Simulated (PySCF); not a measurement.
**SnI⁺: changing the method**

What do other methods print for SnI⁺?

Program: PySCF 2.14.0. Level of theory: method and basis as typed in the scripts. These are calculated values, not measurements.

2 further runs of the same task are left out: 1 for a known fault of the program, 1 that didn't finish.

## (1) The system as given

SnI⁺: 2 atoms, charge 1, spin multiplicity 1.

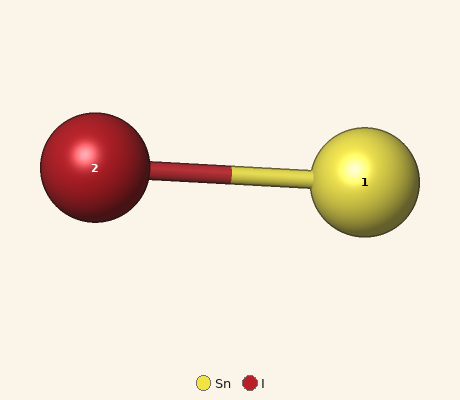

As it starts; tin yellow, iodine red; atoms are numbered from 1 in the order of the file.

## (2) Base script

Contents of input.py:

```python
from pyscf import gto, scf, mcscf

mol = gto.M(
    atom='Sn 0 0 0; I 0 0 2.898',
    basis='lanl2dz',
    ecp={'Sn': 'lanl2dz', 'I': 'lanl2dz'},
    charge=1,
    spin=0,
    verbose=4,
)
mf = scf.RHF(mol)
mf.kernel()
mc = mcscf.CASCI(mf, 5, 6)
mc.kernel()
mc.analyze()
mf.dip_moment()
print('orbital energies (hartree):', mf.mo_energy[..., max(0, mol.nelec[1]-3):mol.nelec[0]+3].round(4))
```

Command:

```
$ python input.py
```

What it wrote:

```text
PySCF version 2.14.0

[INPUT] verbose = 4
[INPUT] num. atoms = 2
[INPUT] num. electrons = 10
[INPUT] charge = 1
[INPUT] spin (= nelec alpha-beta = 2S) = 0
[INPUT] symmetry False subgroup None
[INPUT] Mole.unit = angstrom
[INPUT] Symbol           X                Y                Z      unit          X                Y                Z       unit  Magmom
[INPUT]  1 Sn     0.000000000000   0.000000000000   0.000000000000 AA    0.000000000000   0.000000000000   0.000000000000 Bohr   0.0
[INPUT]  2 I      0.000000000000   0.000000000000   2.898000000000 AA    0.000000000000   0.000000000000   5.476426308990 Bohr   0.0

nuclear repulsion = 5.11282329391304
number of shells = 8
number of NR pGTOs = 24
number of NR cGTOs = 16
basis = lanl2dz
ecp = {'Sn': 'lanl2dz', 'I': 'lanl2dz'}

******** <class 'pyscf.scf.hf.RHF'> ********
method = RHF
initial guess = minao
damping factor = 0
level_shift factor = 0
DIIS = <class 'pyscf.scf.diis.CDIIS'>
diis_start_cycle = 1
diis_space = 8
diis_damp = 0
SCF conv_tol = 1e-09
SCF conv_tol_grad = None
SCF max_cycles = 50
direct_scf = True
direct_scf_tol = 1e-13
Set gradient conv threshold to 3.16228e-05
Initial guess from minao.
init E= -3.80043895289039
  HOMO = -0.124145293299201  LUMO = 0.0512134908166027  gap/eV = 4.77176
cycle= 1 E= -14.1107387951589  delta_E= -10.3  |g|= 0.465  |ddm|= 4.15
  HOMO = -0.491138665361866  LUMO = -0.304152666481752  gap/eV = 5.08815
cycle= 2 E= -14.160194347499  delta_E= -0.0495  |g|= 0.15  |ddm|= 0.723
  HOMO = -0.57300986655408  LUMO = -0.247397078405244  gap/eV = 8.86038
cycle= 3 E= -14.1722439038014  delta_E= -0.012  |g|= 0.0534  |ddm|= 0.291
  HOMO = -0.548493148226605  LUMO = -0.254282372852889  gap/eV = 8.00588
cycle= 4 E= -14.1742946729207  delta_E= -0.00205  |g|= 0.00828  |ddm|= 0.0873
  HOMO = -0.550578730182855  LUMO = -0.252428561506341  gap/eV = 8.11308
cycle= 5 E= -14.1744912299819  delta_E= -0.000197  |g|= 0.00298  |ddm|= 0.0369
  HOMO = -0.550348743698289  LUMO = -0.252311283821748  gap/eV = 8.11001
cycle= 6 E= -14.1745236443752  delta_E= -3.24e-05  |g|= 0.000268  |ddm|= 0.0215
  HOMO = -0.550468130519034  LUMO = -0.252313786885163  gap/eV = 8.11319
cycle= 7 E= -14.1745237162394  delta_E= -7.19e-08  |g|= 2.06e-05  |ddm|= 0.000893
  HOMO = -0.550476216588284  LUMO = -0.252303200310286  gap/eV = 8.11370
cycle= 8 E= -14.1745237166722  delta_E= -4.33e-10  |g|= 2.07e-06  |ddm|= 8.04e-05
  HOMO = -0.550476507163798  LUMO = -0.252303456161854  gap/eV = 8.11370
Extra cycle  E= -14.1745237166762  delta_E= -4.04e-12  |g|= 1.08e-06  |ddm|= 5.78e-06
converged SCF energy = -14.1745237166762

******** <class 'pyscf.mcscf.casci.CASCI'> ********
CAS (3e+3e, 5o), ncore = 2, nvir = 9
natorb = False
canonicalization = True
sorting_mo_energy = False
******** <class 'pyscf.fci.direct_spin1.FCISolver'> ********
max. cycles = 200
conv_tol = 1e-08
davidson only = False
linear dependence = 1e-12
level shift = 0.001
max iter space = 12
nroots = 1
pspace_size = 400
spin = None
Density matrix diagonal elements [1.99551414 1.9813819  1.9813819  0.02086103 0.02086103]
CASCI converged
CASCI E = -14.1810546726268  E(CI) = -7.72591653757775  S^2 = 0.0000000
Natural occ [1.99551414 1.98388598 1.98388598 0.01835695 0.01835695]
Natural orbital (expansion on meta-Lowdin AOs) in CAS space
               #1        #2        #3        #4        #5
0 Sn 5s          0.22636   0.00000  -0.00000  -0.00000  -0.00000
0 Sn 6s          0.17597   0.00000  -0.00000  -0.00000   0.00000
0 Sn 5px        -0.00000   0.25736  -0.09112   0.85586   0.22639
0 Sn 5py         0.00000   0.09112   0.25736  -0.22639   0.85586
0 Sn 5pz        -0.59223  -0.00000   0.00000  -0.00000   0.00000
0 Sn 6px        -0.00000   0.11676  -0.04134   0.34383   0.09095
0 Sn 6py         0.00000   0.04134   0.11676  -0.09095   0.34383
0 Sn 6pz        -0.09764  -0.00000   0.00000  -0.00000   0.00000
1 I 5s           0.13171   0.00000  -0.00000  -0.00000  -0.00000
1 I 6s           0.08699   0.00000  -0.00000   0.00000   0.00000
1 I 5px         -0.00000   0.84200  -0.29811  -0.27336  -0.07231
1 I 5py          0.00000   0.29811   0.84200   0.07231  -0.27336
1 I 5pz          0.70381   0.00000  -0.00000  -0.00000  -0.00000
1 I 6px         -0.00000   0.31588  -0.11184  -0.09576  -0.02533
1 I 6py          0.00000   0.11184   0.31588   0.02533  -0.09576
1 I 6pz          0.19304   0.00000  -0.00000  -0.00000  -0.00000
<mo_coeff-mcscf|mo_coeff-hf>  1      1        0.99973876
<mo_coeff-mcscf|mo_coeff-hf>  2      2        0.99973876
<mo_coeff-mcscf|mo_coeff-hf>  3      3        1.00000000
<mo_coeff-mcscf|mo_coeff-hf>  4      4        1.00000000
<mo_coeff-mcscf|mo_coeff-hf>  5      5        1.00000000
<mo_coeff-mcscf|mo_coeff-hf>  6      6        1.00000000
<mo_coeff-mcscf|mo_coeff-hf>  7      7        1.00000000
<mo_coeff-mcscf|mo_coeff-hf>  8      8        0.99999499
<mo_coeff-mcscf|mo_coeff-hf>  9      9        0.99998064
<mo_coeff-mcscf|mo_coeff-hf>  10     10       0.99961986
<mo_coeff-mcscf|mo_coeff-hf>  11     11       0.99961986
<mo_coeff-mcscf|mo_coeff-hf>  12     13       0.99921029
<mo_coeff-mcscf|mo_coeff-hf>  13     12       0.99921029
<mo_coeff-mcscf|mo_coeff-hf>  14     14       0.99997625
<mo_coeff-mcscf|mo_coeff-hf>  15     15       0.99998121
<mo_coeff-mcscf|mo_coeff-hf>  16     16       0.99998133
** Largest CI components **
  [alpha occ-orbitals] [beta occ-orbitals]            CI coefficient
  [0 1 2]              [0 1 2]                         0.987770227174
 ** Mulliken pop on meta-lowdin orthogonal AOs  **
 ** Mulliken pop  **
pop of  0 Sn 5s           1.38760
pop of  0 Sn 6s           0.56087
pop of  0 Sn 5px          0.16226
pop of  0 Sn 5py          0.16226
pop of  0 Sn 5pz          0.78379
pop of  0 Sn 6px          0.03276
pop of  0 Sn 6py          0.03276
pop of  0 Sn 6pz          0.03513
pop of  1 I 5s            1.69138
pop of  1 I 6s            0.26363
pop of  1 I 5px           1.58428
pop of  1 I 5py           1.58428
pop of  1 I 5pz           1.16330
pop of  1 I 6px           0.22294
pop of  1 I 6py           0.22294
pop of  1 I 6pz           0.10983
 ** Mulliken atomic charges  **
charge of    0Sn =      0.84257
charge of    1I =      0.15743
Mulliken spin population analysis on meta-Lowdin AOs:
 ** Mulliken pop on meta-lowdin orthogonal AOs  **
 ** Mulliken pop  **
pop of  0 Sn 5s          -0.00000
pop of  0 Sn 6s           0.00000
pop of  0 Sn 5px         -0.00000
pop of  0 Sn 5py         -0.00000
pop of  0 Sn 5pz          0.00000
pop of  0 Sn 6px         -0.00000
pop of  0 Sn 6py         -0.00000
pop of  0 Sn 6pz         -0.00000
pop of  1 I 5s           -0.00000
pop of  1 I 6s            0.00000
pop of  1 I 5px          -0.00000
pop of  1 I 5py           0.00000
pop of  1 I 5pz           0.00000
pop of  1 I 6px           0.00000
pop of  1 I 6py           0.00000
pop of  1 I 6pz          -0.00000
 ** Mulliken atomic charges  **
charge of    0Sn =      4.00000
charge of    1I =      7.00000
spop of 0 Sn 5s        -0.00000
spop of 0 Sn 6s         0.00000
spop of 0 Sn 5px       -0.00000
spop of 0 Sn 5py       -0.00000
spop of 0 Sn 5pz        0.00000
spop of 0 Sn 6px       -0.00000
spop of 0 Sn 6py       -0.00000
spop of 0 Sn 6pz       -0.00000
spop of 1 I 5s         -0.00000
spop of 1 I 6s          0.00000
spop of 1 I 5px        -0.00000
spop of 1 I 5py         0.00000
spop of 1 I 5pz         0.00000
spop of 1 I 6px         0.00000
spop of 1 I 6py         0.00000
spop of 1 I 6pz        -0.00000
Mulliken atomic spins:
spin of  0Sn =     -0.00000
spin of  1I =      0.00000

WARN: System has nonzero charge 1; the dipole moment is origin-dependent.
Location of origin: [0. 0. 0.]

Dipole moment(X, Y, Z, Debye): -0.00000,  0.00000, -0.69648
orbital energies (hartree): [-0.5634 -0.5505 -0.5505 -0.2523 -0.2523 -0.178 ]
```

It took 0.76 s on 1 thread, shared host.

It gives: E(SCF) = -14.174524 Eh, 8 cycles, E(CAS) − E(SCF) = -0.00653 Eh.

The bond length is a typed value, not an optimised one. The dipole of an ion depends on the origin.

Natural occupations of the active orbitals: 2.00, 1.98, 1.98, 0.02, 0.02. All lie within 0.1 of a whole number.

(Part 1 of 3 ends here.)
